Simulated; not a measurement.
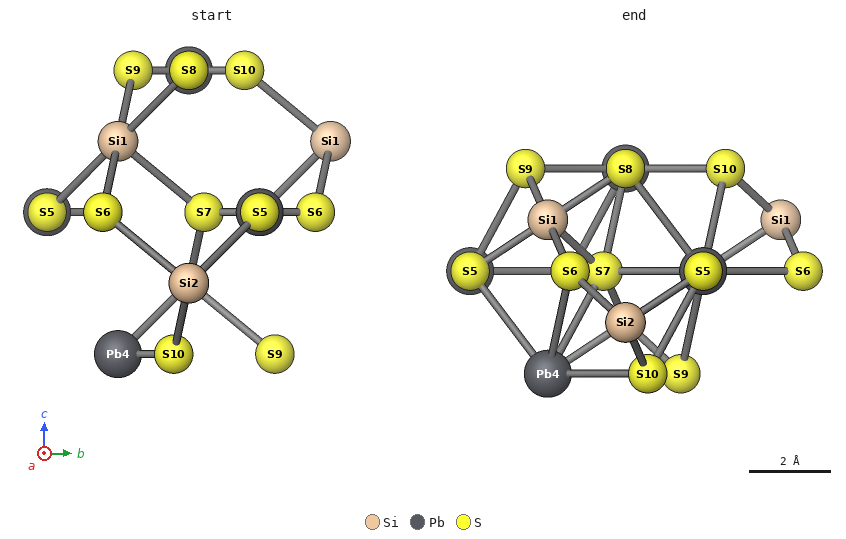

The structure of a crystal of SiPbS₃ (built on the calcite type) (coarse preliminary run) before (left) and after (right) a relaxation, at one scale.

The picture is a ball-and-stick view of the atoms within 5.0 Å of the atom that moves most (axes of the conventional cell (3 times the calculation's cell)), seen along the a axis. Lengths and directions refer to the drawn axes.

Case: calcite type (R-3c, No. 167).

These are results of DFT PBE, scalar-relativistic, plane waves, PAW, not measurements.

Input
```yaml
crystal:
  lattice:
    - [3.0660109326, 1.7701622373, 7.0890933639]
    - [-3.0660109326, 1.7701622373, 7.0890933639]
    - [0.0, -3.5403244745, 7.0890933639]
  atoms:
    - { symbol: Si, position: [0.0, 0.0, 0.0] }
    - { symbol: Si, position: [0.5, 0.5, 0.5] }
    - { symbol: Pb, position: [0.25, 0.25, 0.25] }
    - { symbol: Pb, position: [0.75, 0.75, 0.75] }
    - { symbol: S, position: [0.512, 0.988, 0.25] }
    - { symbol: S, position: [0.25, 0.512, 0.988] }
    - { symbol: S, position: [0.988, 0.25, 0.512] }
    - { symbol: S, position: [0.488, 0.012, 0.75] }
    - { symbol: S, position: [0.75, 0.488, 0.012] }
    - { symbol: S, position: [0.012, 0.75, 0.488] }
basis:
  ecutwfc: 420
kpoints:
  mp_grid: { grid: [3, 3, 3] }
hamiltonian:
  xc: pbe
scf:
  occupations: { method: gaussian, width: 0.1 }
  lower_state_search: "off"
output:
  forces: true
  stress: true
  eigenvalues: true
relax:
  adjacent_minimum: "off"
  f_tol: 0.04
  max_steps: 70
  cell: { stress_tol: 0.4 }
```

Launched with:
```bash
dft run input.yaml --threads 1 --pin off --max-ram 2560MiB --backend cpu --events-out ev --progress --plain --runs-dir out
```

> Summarise the run.

Over 11 accepted moves (13 points after the start) the energy falls by 9932 meV per atom. The largest force component goes from 68 to 0.023 eV/Å. Pressure: 147.05 GPa at the start and 0.00 GPa at the end. The line search rejected the trial step at point 9 of the run. At 1 point the geometry stayed and the basis and grid were re-selected for the new cell (energy shift of 0.4 meV per atom at most each time). The largest moves relative to the cell, 1.12 Å, are those of S5, S6, S7, S8, S9 and S10. S7 goes along [−1 −1 0]. Pb and Si stay in place. Cell: a = b 6.132 → 6.722 Å (+9.6 %), c 21.267 → 15.380 Å (−27.7 %). Volume −13.1 %. Among the contacts that change: S5–S6 2.783 → 4.994 Å, Pb3–S5 1.607 → 2.883 Å, Pb3–S10 4.222 → 3.250 Å, Si1–S10 2.899 → 2.374 Å. The space group stays R-3c (No. 167).

Run time: the PBE cell relaxation behind this (10 atoms in its input) needed 80 s of wall time on one thread of virtual AMD Turin (Zen 5), with a peak memory of 0.57 GiB. The host was shared with other jobs. The program was a development build.
